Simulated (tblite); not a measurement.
# Run report: Si$_{2}$P$_{2}$H$_{5}$F, geometry relaxation

Si$_{2}$P$_{2}$H$_{5}$F, computed with GFN2-xTB geometry optimisation, gas phase (tblite 0.8.0).

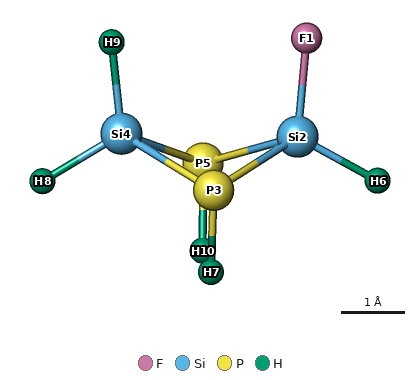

Figure 1. The starting structure (ball-and-stick view, seen on its broad side; atoms are numbered from 1 in the order of the input).

Input file:
```
{"job": {"xc": "GFN2-xTB", "basis": "xTB", "kind": "relax"}, "charge": 0, "multiplicity": 1}
F     -1.636900    -0.086600     1.885400
Si    -1.432600     0.086900     0.305900
P      0.151400     1.561400    -0.111400
Si     1.383300    -0.163200     0.452100
P     -0.116200    -1.500700    -0.467100
H     -2.686800     0.276300    -0.447400
H      0.194500     1.368800    -1.515200
H      2.675500    -0.187900    -0.267800
H      1.485200    -0.354100     1.927200
H     -0.008600    -0.996100    -1.784200
```

The first line tells a small driver script what to run in tblite; the rest is the geometry in Å.

Launch command:
```bash
OMP_NUM_THREADS=1 python <driver script> task.json out
```

Output:
```
step      E/eV     max force
  0    -430.15988    2.521
  1    -430.35320    1.386
  2    -430.45520    0.575
  3    -430.49697    0.610
  4    -430.53136    0.475
  5    -430.55383    0.499
  6    -430.57531    0.341
  7    -430.59002    0.402
  8    -430.60007    0.338
  9    -430.60658    0.223
 10    -430.61323    0.280
 11    -430.62446    0.378
 12    -430.63910    0.517
 13    -430.65039    0.387
 14    -430.65538    0.194
 15    -430.65792    0.201
 16    -430.66080    0.222
 17    -430.66559    0.283
 18    -430.67133    0.289
 19    -430.67635    0.206
 20    -430.67969    0.203
 21    -430.68238    0.162
 22    -430.68623    0.199
 23    -430.69073    0.224
 24    -430.69472    0.199
 25    -430.69885    0.239
 26    -430.70447    0.350
 27    -430.71033    0.328
 28    -430.71434    0.170
 29    -430.71645    0.163
 30    -430.71785    0.158
 31    -430.71987    0.198
 32    -430.72412    0.275
 33    -430.73159    0.289
 34    -430.74002    0.317
 35    -430.74669    0.201
 36    -430.74948    0.170
 37    -430.74717    0.292
 38    -430.75168    0.150
 39    -430.75280    0.123
 40    -430.75552    0.138
 41    -430.75924    0.177
 42    -430.76097    0.113
 43    -430.76157    0.105
 44    -430.76174    0.074
 45    -430.76199    0.043
 46    -430.76217    0.051
 47    -430.76244    0.052
 48    -430.76270    0.043
 49    -430.76290    0.035
 50    -430.76298    0.021
 51    -430.76301    0.013
 52    -430.76304    0.016
 53    -430.76308    0.014
 54    -430.76310    0.009
 55    -430.76311    0.011
 56    -430.76312    0.012
 57    -430.76314    0.016
 58    -430.76317    0.022
 59    -430.76320    0.021
 60    -430.76323    0.013
 61    -430.76324    0.009
 62    -430.76325    0.005
 63    -430.76325    0.002
```

Trajectory as extended XYZ (Å, eV, eV/Å), 12 frames, from step=0 to step=63:
```
10
Properties=species:S:1:pos:R:3:forces:R:3 step=0 energy=-430.15988
F    -1.6369   -0.0866    1.8854   -0.1260   0.0150   0.0630
Si   -1.4326    0.0869    0.3059   -1.2050   0.1910  -0.9010
P     0.1514    1.5614   -0.1114    0.0930   2.5110  -0.2000
Si    1.3833   -0.1632    0.4521    1.6310  -0.3700   0.2840
P    -0.1162   -1.5007   -0.4671   -0.1160  -2.2230  -0.6480
H    -2.6868    0.2763   -0.4474    0.2080  -0.0560   0.4580
H     0.1945    1.3688   -1.5152   -0.0960  -0.1260   0.6560
H     2.6755   -0.1879   -0.2678   -0.2180  -0.0140   0.2360
H     1.4852   -0.3541    1.9272   -0.0750   0.0880  -0.5640
H    -0.0086   -0.9961   -1.7842   -0.0960  -0.0170   0.6160
10
Properties=species:S:1:pos:R:3:forces:R:3 step=5 energy=-430.55383
F    -1.6564   -0.0769    1.8320   -0.0730   0.0480  -0.3030
Si   -1.4256    0.0943    0.2347   -0.0140   0.0210  -0.1780
P     0.1609    1.7048   -0.0868   -0.0040  -0.4510   0.2130
Si    1.4123   -0.1705    0.4224   -0.0650   0.0730  -0.1980
P    -0.1197   -1.6397   -0.4736    0.0310   0.3480   0.2810
H    -2.7239    0.2763   -0.4119    0.0810  -0.0310   0.2000
H     0.1865    1.3678   -1.4414    0.0270   0.1850   0.0920
H     2.7070   -0.1921   -0.2631   -0.0150  -0.0110   0.0580
H     1.4856   -0.3474    1.8811    0.0280   0.0240  -0.2050
H    -0.0178   -1.0120   -1.7160    0.0030  -0.2060   0.0390
10
Properties=species:S:1:pos:R:3:forces:R:3 step=11 energy=-430.62446
F    -1.7003   -0.0620    1.7612   -0.0840  -0.0050   0.0830
Si   -1.4381    0.0992    0.1777    0.1660  -0.0070   0.1400
P     0.1654    1.6838   -0.0235   -0.0040   0.0260   0.0000
Si    1.4390   -0.1646    0.3807   -0.3420   0.0440  -0.1560
P    -0.1144   -1.6362   -0.4115    0.0140  -0.0410  -0.0190
H    -2.7571    0.2752   -0.3716   -0.2030   0.0340  -0.1460
H     0.1999    1.4504   -1.3932    0.0480   0.1690  -0.0100
H     2.7305   -0.1960   -0.2634    0.2890  -0.0040  -0.1900
H     1.5005   -0.3391    1.8139    0.0960  -0.0470   0.3350
H    -0.0166   -1.1059   -1.6930    0.0200  -0.1690  -0.0390
10
Properties=species:S:1:pos:R:3:forces:R:3 step=17 energy=-430.66559
F    -1.7732   -0.0525    1.7403    0.0030  -0.0040   0.0150
Si   -1.4552    0.1042    0.1643   -0.0250  -0.0360  -0.0250
P     0.1587    1.6898    0.0263    0.0130   0.1260   0.0530
Si    1.4459   -0.1606    0.3484    0.2130  -0.0700   0.1730
P    -0.1205   -1.6555   -0.3675   -0.0180  -0.0740   0.0580
H    -2.7905    0.2797   -0.3838    0.0870   0.0050  -0.0950
H     0.2292    1.6035   -1.3578   -0.0290   0.0190   0.0010
H     2.7676   -0.1965   -0.3055   -0.2580   0.0220   0.0310
H     1.5576   -0.3417    1.8083    0.0440   0.0200  -0.2010
H    -0.0107   -1.2658   -1.6954   -0.0300  -0.0090  -0.0090
10
Properties=species:S:1:pos:R:3:forces:R:3 step=22 energy=-430.68623
F    -1.8170   -0.0489    1.7217    0.0210  -0.0020  -0.0190
Si   -1.4418    0.1015    0.1571   -0.0450   0.0520  -0.0210
P     0.1572    1.7143    0.0725    0.0080  -0.1340   0.0450
Si    1.4369   -0.1636    0.3545   -0.1270   0.0620  -0.1350
P    -0.1293   -1.6839   -0.3240    0.0390   0.0480   0.0470
H    -2.7488    0.2830   -0.4466    0.0140   0.0090  -0.1010
H     0.2323    1.7068   -1.3177   -0.0180  -0.0530   0.0780
H     2.7096   -0.1875   -0.3463    0.1090   0.0070  -0.1660
H     1.6337   -0.3452    1.7833    0.0150  -0.0240   0.1770
H    -0.0240   -1.3720   -1.6770   -0.0160   0.0350   0.0940
10
Properties=species:S:1:pos:R:3:forces:R:3 step=28 energy=-430.71434
F    -1.8844   -0.0399    1.6704   -0.1550   0.0230   0.0290
Si   -1.4505    0.1109    0.1254    0.0060  -0.0930   0.0510
P     0.1481    1.7004    0.1879    0.0030   0.0950  -0.0030
Si    1.4488   -0.1588    0.3406    0.1350  -0.0820   0.0630
P    -0.1379   -1.7022   -0.2079   -0.0140   0.0370  -0.0070
H    -2.6800    0.2972   -0.6233    0.0030   0.0060  -0.0010
H     0.2240    1.8313   -1.1904    0.0300  -0.0500  -0.0030
H     2.6412   -0.1641   -0.5114   -0.0650   0.0090   0.0220
H     1.7558   -0.3533    1.7655    0.0200   0.0230  -0.1500
H    -0.0562   -1.5169   -1.5793    0.0380   0.0330  -0.0020
10
Properties=species:S:1:pos:R:3:forces:R:3 step=34 energy=-430.74002
F    -2.1515   -0.0046    1.6053    0.0360   0.0000  -0.2690
Si   -1.4594    0.0955    0.1440   -0.1350   0.2560   0.1290
P     0.1464    1.6957    0.3304   -0.0040  -0.2640  -0.0310
Si    1.4759   -0.1667    0.3137   -0.0840   0.2080  -0.0110
P    -0.1379   -1.7116   -0.0711    0.0320  -0.1390   0.0250
H    -2.5370    0.3092   -0.8150    0.0400  -0.0340   0.1100
H     0.2440    1.9170   -1.0344   -0.0420  -0.0080  -0.0060
H     2.5123   -0.1288   -0.7110    0.0740  -0.0120  -0.0360
H     1.9718   -0.3568    1.6669    0.1200  -0.0430   0.1150
H    -0.0557   -1.6442   -1.4512   -0.0380   0.0350  -0.0240
10
Properties=species:S:1:pos:R:3:forces:R:3 step=40 energy=-430.75552
F    -2.3124    0.0198    1.5174    0.0500   0.0060  -0.1290
Si   -1.4657    0.1058    0.1448   -0.1270  -0.0070  -0.0210
P     0.1466    1.6669    0.4176    0.0130  -0.0080  -0.0340
Si    1.4950   -0.1576    0.2946    0.0670  -0.0350   0.0020
P    -0.1352   -1.7211    0.0191    0.0120   0.0550  -0.0370
H    -2.4621    0.3125   -0.9009    0.0550  -0.0160   0.0930
H     0.2439    1.9770   -0.9295   -0.0530   0.0050   0.0130
H     2.4490   -0.1106   -0.8196   -0.0380  -0.0020   0.0880
H     2.1170   -0.3612    1.6006    0.0690  -0.0070  -0.0140
H    -0.0672   -1.7267   -1.3666   -0.0480   0.0090   0.0400
10
Properties=species:S:1:pos:R:3:forces:R:3 step=45 energy=-430.76199
F    -2.4178    0.0371    1.4305    0.0080  -0.0060   0.0210
Si   -1.4674    0.1076    0.1322   -0.0080   0.0000   0.0060
P     0.1500    1.6482    0.4785   -0.0170   0.0070   0.0050
Si    1.5158   -0.1616    0.2918   -0.0140   0.0010   0.0000
P    -0.1328   -1.7165    0.0840   -0.0120  -0.0010   0.0090
H    -2.4070    0.3139   -0.9573    0.0100   0.0020  -0.0260
H     0.2256    2.0299   -0.8501    0.0060   0.0010   0.0020
H     2.3927   -0.0976   -0.8784    0.0200  -0.0050   0.0250
H     2.2433   -0.3661    1.5442    0.0040   0.0010  -0.0430
H    -0.0935   -1.7901   -1.2980    0.0030   0.0000   0.0020
10
Properties=species:S:1:pos:R:3:forces:R:3 step=51 energy=-430.76301
F    -2.4492    0.0411    1.4067   -0.0030   0.0000   0.0040
Si   -1.4710    0.1086    0.1292    0.0060  -0.0060   0.0030
P     0.1435    1.6443    0.5054    0.0030  -0.0020  -0.0080
Si    1.5126   -0.1601    0.2867   -0.0050   0.0000  -0.0110
P    -0.1381   -1.7170    0.1127    0.0020   0.0100  -0.0080
H    -2.3735    0.3149   -0.9921   -0.0010   0.0000  -0.0020
H     0.2239    2.0524   -0.8153    0.0030   0.0040   0.0090
H     2.3728   -0.0941   -0.8957   -0.0010   0.0000  -0.0030
H     2.2878   -0.3672    1.5074   -0.0060  -0.0010   0.0070
H    -0.1001   -1.8182   -1.2677    0.0010  -0.0070   0.0080
10
Properties=species:S:1:pos:R:3:forces:R:3 step=57 energy=-430.76314
F    -2.4552    0.0423    1.3994    0.0020   0.0000  -0.0080
Si   -1.4712    0.1085    0.1259   -0.0060   0.0060   0.0070
P     0.1428    1.6424    0.5132    0.0050  -0.0030  -0.0050
Si    1.5127   -0.1595    0.2815    0.0130   0.0070   0.0060
P    -0.1381   -1.7157    0.1206    0.0000  -0.0090  -0.0020
H    -2.3687    0.3154   -0.9998    0.0050  -0.0010   0.0040
H     0.2255    2.0667   -0.8018   -0.0010   0.0010   0.0020
H     2.3696   -0.0931   -0.9038   -0.0100   0.0010   0.0030
H     2.2929   -0.3670    1.5001   -0.0090   0.0010  -0.0060
H    -0.1014   -1.8354   -1.2577   -0.0010  -0.0020  -0.0010
10
Properties=species:S:1:pos:R:3:forces:R:3 step=63 energy=-430.76325
F    -2.4768    0.0462    1.3791    0.0000   0.0010   0.0020
Si   -1.4688    0.1088    0.1249    0.0000  -0.0010  -0.0020
P     0.1436    1.6389    0.5305    0.0000  -0.0010   0.0010
Si    1.5138   -0.1587    0.2771   -0.0020  -0.0010   0.0000
P    -0.1375   -1.7167    0.1385    0.0000   0.0000   0.0000
H    -2.3452    0.3154   -1.0172    0.0010   0.0000   0.0000
H     0.2248    2.0843   -0.7772    0.0000   0.0000  -0.0010
H     2.3485   -0.0887   -0.9233    0.0000   0.0000  -0.0010
H     2.3119   -0.3669    1.4830    0.0010   0.0000   0.0010
H    -0.1054   -1.8582   -1.2377    0.0000   0.0000   0.0000
```

Key numbers:

```tsv
quantity	value
outcome	converged
total energy	−430.7632 eV
hardware	1 CPU thread, shared host
wall time	0.72 s
peak memory	0.18 GiB
```

Hardware: one thread of Arm Neoverse N1. The machine was shared with other jobs.
